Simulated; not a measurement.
## 1T-SnS2 bilayer (AA) in a perpendicular field

Aim: how the 1T-SnS2 bilayer (AA) screens a field along its normal, and what the field does to its bands. A positive field points along +c.

Method: plane-wave DFT, PBE-D3(BJ), built-in PAW.

### 1. The structure

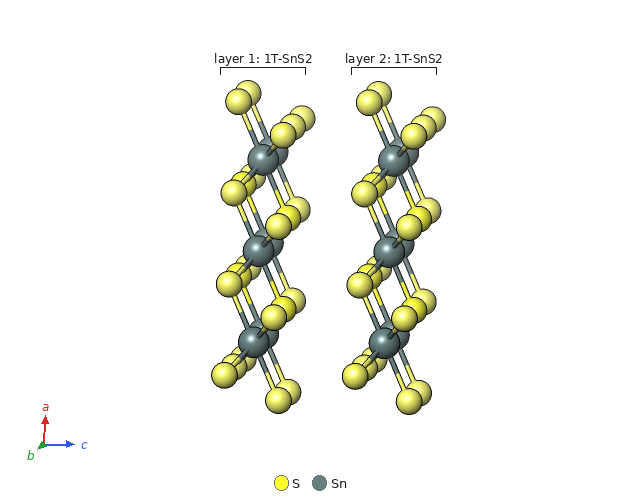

The starting structure, seen from the side, with the c axis across the page (sulfur yellow, tin teal). 2×1×1 cells are drawn. Some periodic images of atoms are drawn too.

The cell holds 6 atoms: 4 S and 2 Sn. Cell: a = 3.700 Å, b = 3.700 Å, c = 44.230 Å, α = 90.0°, β = 90.0°, γ = 120.0°. Regions: layer 1: 1T-SnS2, 3 atoms (2 S and 1 Sn); layer 2: 1T-SnS2, 3 atoms (2 S and 1 Sn). Vacuum lies along c.

### 2. Relaxing the slab

The starting cell is a guess, so the in-plane lattice and the atoms are relaxed first, with the slab cut off from its images along the normal.

Contents of input.yaml:

```yaml
crystal:
  lattice:
    - [3.7, 0.0, 0.0]
    - [-1.85, 3.204293994, 0.0]
    - [0.0, 0.0, 44.2303336865]
  atoms:
    - { symbol: S, position: [0.6666666667, 0.3333333333, 0.4250476637] }
    - { symbol: Sn, position: [0.0, 0.0, 0.4455671432] }
    - { symbol: S, position: [0.3333333333, 0.6666666667, 0.4660866225] }
    - { symbol: S, position: [0.6666666667, 0.3333333333, 0.5339133775] }
    - { symbol: Sn, position: [0.0, 0.0, 0.5544328568] }
    - { symbol: S, position: [0.3333333333, 0.6666666667, 0.5749523363] }
  periodic: [true, true, false]
kpoints:
  mp_grid: { grid: [12, 12, 1] }
hamiltonian:
  xc: pbe
  dispersion: d3bj
scf:
  occupations: { method: fermi_dirac, width: 0.05 }
  convergence: { dr2_threshold: 1.0e-09 }
relax:
  f_tol: 0.004
  max_steps: 90
  cell: {}
output:
  write_potential: true
  write_density: true
  volumetric_format: npy
```

The run is started by

```sh
$ dft run input.yaml --threads 2 --pin off --max-ram 3072MiB --backend cpu --events-out ev --progress --plain --runs-dir out
```

Numbers of over 12 decimals in the logs are rounded to 6 here.

What it wrote:

```text
Warning: relax.cell: scf.convergence.dr2_threshold = 1e-9 eV is looser than the 2.16944839217e-10 eV advised for a relaxation that steers and ends on the stress (1e-10 eV for each atom of the cell: 6, times the square of relax.cell.stress_2d_tol = 0.05 N/m over 16.6 Å (the atoms' height at the walk's start and 5 Å past either face), 3.007e-2 GPa, over a crystal's default 0.05). What an SCF threshold leaves in a stress goes as its square root, and in the free energy as the threshold itself, and one threshold admits the most on a small cell: [figures from the program's tests cut] Set scf.convergence.dr2_threshold to 2.16944839217e-10 eV or tighter. [rest of the remark cut]
Engine: dft, aarch64-unknown-linux-gnu
Pseudopotentials: kind: paw
Pseudopotential: S, paw, valence charge 6, recommended cutoff 420 eV (normal), S.paw
Pseudopotential: Sn, paw, valence charge 14, recommended cutoff 420 eV (normal), Sn.paw
Functional definition: PBE
  parameter kappa = 0.804
  parameter beta = 0.066725
  exchange = pbe_x(kappa = kappa, mu = beta*pi^2/3)
  correlation = pbe_c(beta = beta)
Crystal: 6 atoms, lattice volume = 524.390 Å³
Basis set: ecut = 420 eV, 10287 PW (Γ), exchange–correlation on 50×50×600 points (8 copies of the dense FFT grid, shifted against one another)
Bands: 32, of which v1, the nominal top of the filled ones, is band 26 counted from 1 (25 counted from 0)
Symmetry: 12 space group operations
Space group: P-3m1 (ITA 164), of the structure as read, at distance tolerance 8.1e-5 Å
k-points: 19 of 144
Non-local potential: S, projectors of the file, l = 0: 2, l = 1: 2, l = 2: 2
Non-local potential: Sn, projectors of the file, l = 0: 2, l = 1: 2, l = 2: 2, l = 3: 2
PAW form: soft (Blöchl's): semilocal exchange-correlation on the pseudo side does not see the compensation charge
PAW one-centre angular grid: S, 110 points (default); XC on 64 Gauss nodes
PAW one-centre angular grid: Sn, 590 points (default); XC on 64 Gauss nodes
Initial density: superposition of atomic densities (neutral atoms: chi_scale 0, normalization atom), corrected by the library's trained network
Initial wavefunctions: pseudopotential atomic-orbital guess
Functional: x = pbe(κ = 0.804, μ = 0.219515), c = pbe(β = 0.066725)
SCF iter   1: F=—  HF=-15653.538940 eV  |F-HF|=—  |Δ(HF+E_count)|=         —  Δρ=2.22e-3  dr2=4.23e-2  ethr=1.77e-3  ⟨swp⟩=21.5  Hψ=5969  notcnv=0
preconditioner: auto → Resta (q_TF=auto, 1.856 Å⁻¹)  ε∞=1.5  [insulator: Δε(μ)=1.348 eV  Ē_g=16.508 eV  σ=0.050 eV  W_gap=1.00  n_scr=26 (ndim 8)  ℏωp=11.7 eV  f_vac=0.762  D(μ)=0.00/eV (n_scr^D=0)  ε∞_Penn≈1.5  vacuum switching on, ρ_ref=2.0e-2 e/Å³]
SCF iter   2: F=—  HF=-15653.524927 eV  |F-HF|=—  |Δ(HF+E_count)|=   1.40e-2  Δρ=8.15e-4  dr2=7.94e-3  ethr=8.13e-5  ⟨swp⟩=4.4  Hψ=1757  notcnv=0  defer=28
SCF iter   3: F=—  HF=-15653.524889 eV  |F-HF|=—  |Δ(HF+E_count)|=   3.80e-5  Δρ=4.97e-4  dr2=6.22e-3  ethr=1.53e-5  ⟨swp⟩=3.9  Hψ=1473  notcnv=0  defer=27
SCF iter   4: F=—  HF=-15653.524258 eV  |F-HF|=—  |Δ(HF+E_count)|=   6.32e-4  Δρ=2.41e-4  dr2=2.18e-4  ethr=1.20e-5  ⟨swp⟩=2.9  Hψ=981  notcnv=0  defer=27
SCF iter   5: F=—  HF=-15653.524643 eV  |F-HF|=—  |Δ(HF+E_count)|=   3.86e-4  Δρ=4.96e-5  dr2=1.32e-5  ethr=4.19e-7  ⟨swp⟩=3.7  Hψ=1484  notcnv=0  defer=27
SCF iter   6: F=—  HF=-15653.524641 eV  |F-HF|=—  |Δ(HF+E_count)|=   2.37e-6  Δρ=1.41e-5  dr2=8.65e-7  ethr=2.54e-8  ⟨swp⟩=2.8  Hψ=1329  notcnv=0  defer=27
SCF iter   7: F=—  HF=-15653.524616 eV  |F-HF|=—  |Δ(HF+E_count)|=   2.53e-5  Δρ=3.27e-6  dr2=5.49e-8  ethr=1.66e-9  ⟨swp⟩=3.5  Hψ=1449  notcnv=0  defer=27
SCF iter   8: F=—  HF=-15653.524616 eV  |F-HF|=—  |Δ(HF+E_count)|=   9.39e-8  Δρ=1.06e-6  dr2=6.29e-9  ethr=1.06e-10  ⟨swp⟩=3.0  Hψ=1250  notcnv=0  defer=27
SCF iter   9: F=-15653.524616 eV  HF=-15653.524616 eV  |F-HF|=1.64e-9  |Δ(HF+E_count)|=   1.11e-8  Δρ=2.51e-7  dr2=3.21e-10  ethr=1.92e-12  ⟨swp⟩=13.9  Hψ=5751  notcnv=0
SCF 1 converged in 9 iterations: F = -15653.524616 eV  dr2 = 3.21e-10
  greatest PAW one-centre occupation: 0.994 electrons in one spin orbital (limit 2), on the Sn atom at site 4 (counted from 0), in its partial waves of l = 2
relax step   1: F+E_penalty+E_count = -15653.52461585 eV  Δ(F+E_penalty+E_count) = +0.000e0 eV  max|allowed force component| = 6.120e0 eV/Å  Δτ_max = 0.0000 Å  P = +49.387 N/m  Ω = 524.390 Å³  fix = [c, alpha, beta]  reactions: c +0.000 N/m  (9 SCF iters, accepted)
Crystal: 6 atoms, lattice volume = 542.844 Å³
Basis set: ecut = 420 eV, 10659 PW (Γ), exchange–correlation on 50×50×600 points (8 copies of the dense FFT grid, shifted against one another)
Initial density: handed on by an earlier stage of this run
Initial wavefunctions: those handed on with the density
iter 1 solved again at ethr=6.72e-4 eV; its pass at ethr=3.10e-3 eV (dr2=3.49e-1 eV) is discarded
SCF iter   1: F=—  HF=-15658.130319 eV  |F-HF|=—  |Δ(HF+E_count)|=         —  Δρ=6.37e-3  dr2=3.48e-1  ethr=6.72e-4  ⟨swp⟩=2.3  Hψ=5253  notcnv=0
preconditioner: auto → Resta (q_TF=auto, 1.845 Å⁻¹)  ε∞=1.5  [insulator: Δε(μ)=1.163 eV  Ē_g=15.971 eV  σ=0.050 eV  W_gap=1.00  n_scr=24 (ndim 8)  ℏωp=11.5 eV  f_vac=0.757  D(μ)=0.00/eV (n_scr^D=0)  ε∞_Penn≈1.5  vacuum switching on, ρ_ref=1.8e-2 e/Å³]
SCF iter   2: F=—  HF=-15658.042713 eV  |F-HF|=—  |Δ(HF+E_count)|=   8.76e-2  Δρ=2.72e-3  dr2=2.32e-2  ethr=6.69e-4  ⟨swp⟩=4.7  Hψ=1271  notcnv=0  defer=1
SCF iter   3: F=—  HF=-15658.042828 eV  |F-HF|=—  |Δ(HF+E_count)|=   1.15e-4  Δρ=1.44e-3  dr2=1.24e-2  ethr=4.45e-5  ⟨swp⟩=3.5  Hψ=1429  notcnv=0  defer=8
SCF iter   4: F=—  HF=-15658.043442 eV  |F-HF|=—  |Δ(HF+E_count)|=   6.13e-4  Δρ=7.83e-4  dr2=1.18e-2  ethr=2.38e-5  ⟨swp⟩=3.6  Hψ=1223  notcnv=0  defer=8
SCF iter   5: F=—  HF=-15658.042101 eV  |F-HF|=—  |Δ(HF+E_count)|=   1.34e-3  Δρ=3.19e-4  dr2=1.66e-3  ethr=2.27e-5  ⟨swp⟩=2.5  Hψ=746  notcnv=0  defer=8
SCF iter   6: F=—  HF=-15658.041854 eV  |F-HF|=—  |Δ(HF+E_count)|=   2.47e-4  Δρ=8.35e-5  dr2=1.34e-4  ethr=3.20e-6  ⟨swp⟩=2.9  Hψ=989  notcnv=0  defer=8
SCF iter   7: F=—  HF=-15658.041860 eV  |F-HF|=—  |Δ(HF+E_count)|=   5.97e-6  Δρ=2.37e-5  dr2=7.37e-6  ethr=2.58e-7  ⟨swp⟩=3.1  Hψ=1224  notcnv=0  defer=8
SCF iter   8: F=—  HF=-15658.041909 eV  |F-HF|=—  |Δ(HF+E_count)|=   4.94e-5  Δρ=8.63e-6  dr2=5.01e-7  ethr=1.42e-8  ⟨swp⟩=3.4  Hψ=1437  notcnv=0  defer=8
SCF iter   9: F=—  HF=-15658.041884 eV  |F-HF|=—  |Δ(HF+E_count)|=   2.50e-5  Δρ=1.47e-6  dr2=1.28e-8  ethr=9.64e-10  ⟨swp⟩=3.1  Hψ=1464  notcnv=0  defer=8
[...]
[... from here on, the SCF cycles and remarks between the steps are left out ...]
relax step   4: F+E_penalty+E_count = -15660.33983031 eV  Δ(F+E_penalty+E_count) = -4.817e-1 eV  max|allowed force component| = 3.608e-1 eV/Å  Δτ_max = 0.1922 Å  P = +0.528 N/m  Ω = 533.824 Å³  energy of the carried Pulay correction = -1.472e-3 eV  fix = [c, alpha, beta]  reactions: c +0.000 N/m  (10 SCF iters, accepted)
relax step   5: F+E_penalty+E_count = -15660.48573992 eV  Δ(F+E_penalty+E_count) = -1.459e-1 eV  max|allowed force component| = 1.768e-1 eV/Å  Δτ_max = 0.2000 Å  P = -0.734 N/m  Ω = 528.735 Å³  energy of the carried Pulay correction = -6.813e-4 eV  fix = [c, alpha, beta]  reactions: c -0.000 N/m  (10 SCF iters, accepted)
relax step   6: F+E_penalty+E_count = -15660.54730528 eV  Δ(F+E_penalty+E_count) = -6.157e-2 eV  max|allowed force component| = 1.247e-1 eV/Å  Δτ_max = 0.1946 Å  P = -0.269 N/m  Ω = 517.405 Å³  energy of the carried Pulay correction = +1.107e-3 eV  fix = [c, alpha, beta]  reactions: c -0.000 N/m  (10 SCF iters, accepted)
relax step   7: F+E_penalty+E_count = -15660.55620133 eV  Δ(F+E_penalty+E_count) = -8.896e-3 eV  max|allowed force component| = 1.611e-2 eV/Å  Δτ_max = 0.0760 Å  P = +0.022 N/m  Ω = 515.660 Å³  energy of the carried Pulay correction = +1.386e-3 eV  fix = [c, alpha, beta]  reactions: c +0.000 N/m  (11 SCF iters, accepted)
relax step   8: F+E_penalty+E_count = -15660.55670978 eV  Δ(F+E_penalty+E_count) = -5.085e-4 eV  max|allowed force component| = 5.348e-3 eV/Å  Δτ_max = 0.0211 Å  P = -0.019 N/m  Ω = 515.634 Å³  energy of the carried Pulay correction = +1.390e-3 eV  fix = [c, alpha, beta]  reactions: c -0.000 N/m  (8 SCF iters, accepted)
relax step   9: F+E_penalty+E_count = -15660.55676615 eV  Δ(F+E_penalty+E_count) = -5.637e-5 eV  max|allowed force component| = 7.920e-4 eV/Å  Δτ_max = 0.0051 Å  P = -0.003 N/m  Ω = 515.482 Å³  energy of the carried Pulay correction = +1.414e-3 eV  fix = [c, alpha, beta]  reactions: c -0.000 N/m  (7 SCF iters, accepted)
relax step  10: F+E_penalty+E_count = -15660.55617598 eV  Δ(F+E_penalty+E_count) = +5.902e-4 eV  max|allowed force component| = 8.011e-4 eV/Å  Δτ_max = 0.0000 Å  P = -0.070 N/m  Ω = 515.482 Å³  fix = [c, alpha, beta]  reactions: c -0.000 N/m  stress off target by 6.95e-2 N/m on what of the cell is left free  SCF on the basis re-selected at this cell (its energy is not comparable with the rows above)  (6 SCF iters)
relax step  11: F+E_penalty+E_count = -15660.55622219 eV  Δ(F+E_penalty+E_count) = -4.621e-5 eV  max|allowed force component| = 1.048e-3 eV/Å  Δτ_max = 0.0017 Å  P = -0.014 N/m  Ω = 515.152 Å³  energy of the carried Pulay correction = +2.290e-5 eV  fix = [c, alpha, beta]  reactions: c -0.000 N/m  (6 SCF iters, accepted)
iter 1 solved again at ethr=4.50e-7 eV; its pass at ethr=3.10e-3 eV (dr2=2.34e-4 eV) is discarded
SCF iter   1: F=—  HF=-15660.556207 eV  |F-HF|=—  |Δ(HF+E_count)|=         —  Δρ=1.46e-6  dr2=5.67e-9  ethr=4.50e-7  ⟨swp⟩=5.1  Hψ=7246  notcnv=0
eigensolver tolerance schedule: the retry pair's looser diagonalisation over-reported the residual by 41246.31 of it (diagonalisation noise at an unbounded share of the residual, at the tolerance the schedule requests for it); recorded, not acted on — ethr = c·dr2/N_el stays at c = 1.0e-1
SCF iter   2: F=—  HF=-15660.556195 eV  |F-HF|=—  |Δ(HF+E_count)|=   1.28e-5  Δρ=9.55e-7  dr2=3.05e-9  ethr=1.09e-11  ⟨swp⟩=6.9  Hψ=2860  notcnv=0
SCF iter   3: F=-15660.556195 eV  HF=-15660.556195 eV  |F-HF|=6.40e-10  |Δ(HF+E_count)|=   1.05e-9  Δρ=5.93e-7  dr2=8.96e-10  ethr=1.92e-12  ⟨swp⟩=16.1  Hψ=5949  notcnv=0
SCF 12 converged in 3 iterations: F = -15660.556195 eV  dr2 = 8.96e-10
relax step  12: F+E_penalty+E_count = -15660.55619457 eV  Δ(F+E_penalty+E_count) = +2.761e-5 eV  max|allowed force component| = 1.055e-3 eV/Å  Δτ_max = 0.0000 Å  P = -0.013 N/m  Ω = 515.152 Å³  fix = [c, alpha, beta]  reactions: c -0.000 N/m  stress off target by 1.34e-2 N/m on what of the cell is left free  SCF on the basis re-selected at this cell (its energy is not comparable with the rows above)  (3 SCF iters)
basis re-selected at this cell: Δ(F+E_penalty+E_count) = +2.761e-5 eV, ΔP = +0.000 N/m vs the last step (what re-selecting the basis moved, of the pressure what is left beyond the Pulay correction that the steps carried, after the strain that the cell walked since its last selection, with what the two solves' SCF thresholds leave and, on support functions, any second-order correction that the steps lacked; it is no m [...]
WARN: The output density's exchange-correlation potential varies sharply where the density is thin. Do not read a vacuum level from v_tot or v_xc, or from such a field of the output density. On a cell that repeats whose density bears no net charge and no dipole along the vacuum's axis use v_es (v_loc + v_h of the components); under efield.dipole_correction with no amplitude use v_es + v_field, which holds any externa [...]
SCF converged after 3 iterations
Free energy (F): -15660.556195 eV
Harris-Foulkes:  -15660.556195 eV  (|F-HF|=6.40e-10)
Internal energy: -15660.556195 eV  (E = F + TS)
E sigma→0 (E₀):  -15660.556195 eV
Entropy (-TS):   -0.000000 eV (-0.000 meV/atom)
Fermi energy:    -5.935349 eV
--- Per-component energies (eV) ---
  E_band       = -918.696051
  E_kinetic    = 800.475898
  E_local      = -159771.152005  (includes V_loc(G=0)·N_el)
  E_nonlocal   = 53.963517
  E_hartree    = 79642.476650
  E_xc         = -1149.123317
  E_vxc        = -537.085887  (∫ρ·V_xc dr)
  E_paw        = -10686.448797  (= ΣΔE_a)
  E_vpaw       = -749.851396  (= ΣTr[D̂ρ^β])
  E_aug_tail   = 0.000006  (compensation charges beyond the density's cutoff)
  E_ewald      = 75450.919028
  E_disp       = -1.667173  (pairwise vdW)
  E_smearing   = -0.000000  (= −TS)
  E_closure    = 0.000000  (closes the sum)
  Σ components = -15660.556195   (vs F -15660.556195, Δ=0.00e0)
--- Forces (eV/Å), atoms counted from 1 ---
  atom   1  S     -0.00000000    -0.00000000    -0.00105453
  atom   2  Sn     0.00000000     0.00000000    -0.00028555
  atom   3  S      0.00000000     0.00000000     0.00029229
  atom   4  S      0.00000000    -0.00000000    -0.00029229
  atom   5  Sn     0.00000000    -0.00000000     0.00028555
  atom   6  S      0.00000000     0.00000000     0.00105453
  max |Σ_I F_I| component: 1.85e-17 eV/Å
--- 2D stress c σ (N/m, compression-positive) ---
       -0.013377      -0.000000      -0.000000
       -0.000000      -0.013377      -0.000000
       -0.000000      -0.000000      -0.000000
  P = ½ c Tr σ = -0.0134 N/m
--- Band table (eV; the first three rows and the last of 19) ---
  k-point 0: bands = [... 22 lower, -6.9245, -6.9245, -6.8493, -6.8493, -4.5512, -3.9020, -2.9522, -2.9164, ... 2 higher]
  k-point 1: bands = [... 22 lower, -7.1569, -6.9651, -6.8637, -6.7743, -4.1776, -3.7801, -2.5615, -2.5131, ... 2 higher]
  k-point 2: bands = [... 22 lower, -7.6944, -6.9304, -6.8636, -6.7393, -3.9334, -3.7393, -2.1406, -1.9286, ... 2 higher]
  k-point 18: bands = [... 22 lower, -7.7348, -7.7348, -7.1495, -7.1495, -4.4164, -3.8586, -0.9855, -0.9855, ... 2 higher]
  the weakly bound empty levels are not read free of the cell's end (no_gap_told)
--- Relaxed structure (10 steps of the walk, 10 accepted, 2 SCFs on fresh bases) ---
  F+E_penalty+E_count = -15660.55619457 eV   max|allowed force component| = 1.055e-3 eV/Å   (the final SCF, on the basis selected at the relaxed cell)
  cell:  # Å, volume = 515.1516 Å³
    - [3.667263, 0, 0]
    - [-1.833632, 3.175943, 0]
    - [0, 0, 44.2303336865]
  atoms:
    - { symbol: S, position: [0.666667, 0.333333, 0.400770] }
    - { symbol: Sn, position: [-9.979901296201933e-18, 0, 0.434288] }
    - { symbol: S, position: [0.333333, 0.666667, 0.467751] }
    - { symbol: S, position: [0.666667, 0.333333, 0.532249] }
    - { symbol: Sn, position: [9.979901296201946e-18, 0, 0.565712] }
    - { symbol: S, position: [0.333333, 0.666667, 0.599230] }
```

Wall time 5.3 min (2 threads of Arm Neoverse N1, shared host); peak memory 0.82 GiB; 10 min of CPU time.

The steps of the relaxation:

```tsv
step	energy less that of the first step (eV)	largest force component (eV/Å)	volume (Å³)
1	0.0000	6.1201	524.39
2	-4.5173	3.4876	542.84
3	-6.3335	1.6442	541.73
4	-6.8152	0.3608	533.82
5	-6.9611	0.1768	528.74
6	-7.0227	0.1247	517.40
7	-7.0316	0.0161	515.66
8	-7.0321	0.0053	515.63
9	-7.0321	0.0008	515.48
10*	-7.0316	0.0008	515.48
11	-7.0316	0.0010	515.15
12*	-7.0316	0.0011	515.15
```

Relaxation steps marked * repeat the geometry before them on a plane-wave basis chosen anew for their cell, so energy and pressure can jump there.

The run keeps the 12 symmetry operations that it works with, so distortions that break them were not tested.

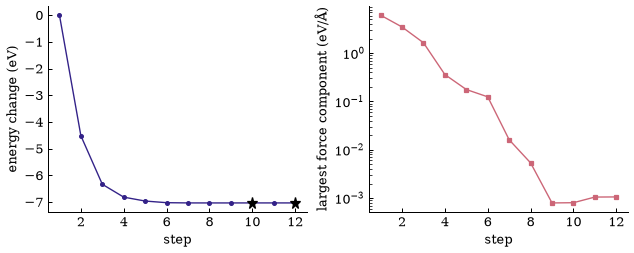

Energy and largest force along the relaxation. Stars mark steps on a basis chosen anew.

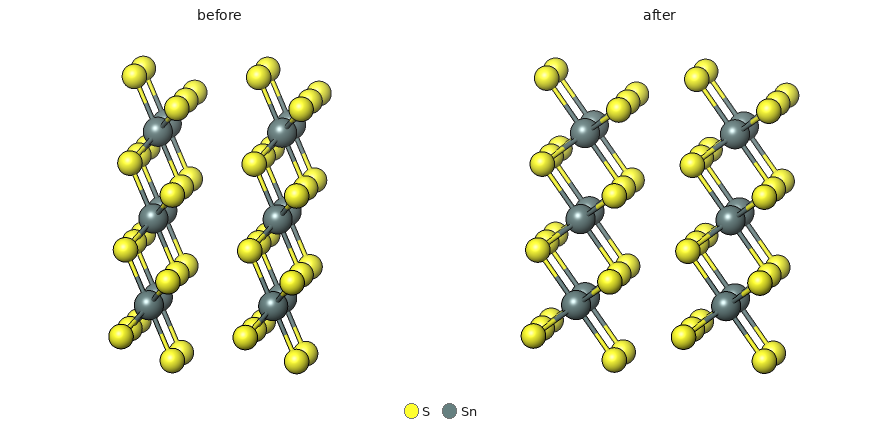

Before and after, at one scale.

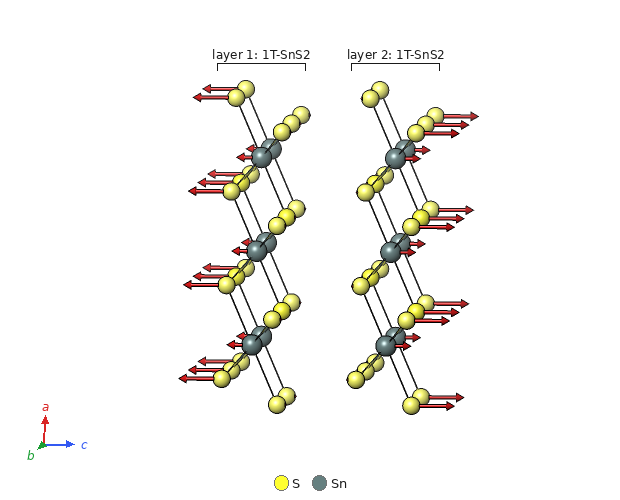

Displacements in the relaxation, exaggerated, measured against the changing cell; the longest in the cell stands for 1.07 Å. 2×1×1 cells are drawn. Some periodic images of atoms are drawn too.

```tsv
cell as run	before	after	change
a (Å)	3.700	3.667	-0.9 %
b (Å)	3.700	3.667	-0.9 %
```

The atoms that moved most (Å, along periodic axes as changes of fractional coordinates times the final cell, across vacuum about the mean position):

```tsv
atom	dx	dy	dz	length
S6	0.000	0.000	1.074	1.074
S1	0.000	0.000	-1.074	1.074
Sn2	0.000	0.000	-0.499	0.499
Sn5	0.000	0.000	0.499	0.499
S4	0.000	0.000	-0.074	0.074
S3	0.000	0.000	0.074	0.074
```

Final coordinates:

```xyz
6
Lattice="3.6673 0.0000 0.0000 -1.8336 3.1759 0.0000 0.0000 0.0000 44.2303" Properties=species:S:1:pos:R:3
S     1.8336    1.0586   17.7262
Sn    0.0000    0.0000   19.2087
S     0.0000    2.1173   20.6888
S     1.8336    1.0586   23.5415
Sn    0.0000    0.0000   25.0216
S     0.0000    2.1173   26.5041
```

The lattice constant a goes from 3.700 to 3.667 Å.

[end of part 1 of 2]

[Logs are printed without paths, hosts, clocks, repeated set-up lines and the standing remarks that a program may print on its own settings, such as how far it seeks lower states.]

[Hosts, paths, dates, database ids (printed as entryN), source tags and the programs' standing remarks are cut or masked in the printed files.]

[Maps of the electrostatic potential energy from the program leave out the sawtooth potential of an applied field or a dipole correction, so their vacuum need not be flat; planar profiles and work functions include it.]
